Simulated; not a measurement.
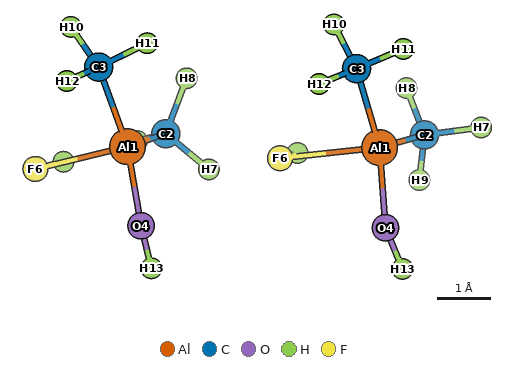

Two geometries of C2H8AlFO (started from a transition state, displaced along its imaginary mode), drawn at one scale. One is the start of a relaxation, the other its converged end. A ball-and-stick model, seen from a free direction.

Method: RKS PBE0-D4/def2-TZVP. Set-up: force threshold 0.005 eV/Å; at most 200 steps.

Question: Which of the two is the end point?

Answer: The right one is the relaxed one. The largest move after the best rigid fit is that of an H atom, 0.98 Å. Largest moves by element: H 0.98 Å, F 0.35 Å, O 0.20 Å, C 0.11 Å, Al 0.05 Å. Near-neighbour distances that change, for instance: F–H 0.677 → 0.931 Å, Al–F 2.249 → 2.182 Å, C–H 1.139 → 1.097 Å, C–H 1.068 → 1.096 Å. Among the angles between lasting bonds that change: Al–F–H 72.0° → 97.4°, Al–C–H 127.2° → 114.5°, C–Al–F 76.4° → 87.3°. Among other motions, groups turn about Al–C by about 60°. Over 28 accepted moves (29 points after the start) the energy falls by 90.9 kcal/mol. Largest force component: 35 eV/Å at the start, 0.0031 eV/Å at the end. The line search rejected the trial step at point 15 of the run, counted from 0.

The PBE0-D4/def2-TZVP run behind this (13 atoms in its input) took 1.8 min of wall time on 8 threads of Intel Xeon at 2.5 GHz. The command was `dft run in.yaml --threads 8 --pin off --events-out ev --progress --plain --max-ram 19148MiB`. The host was shared, and the program was a development build.
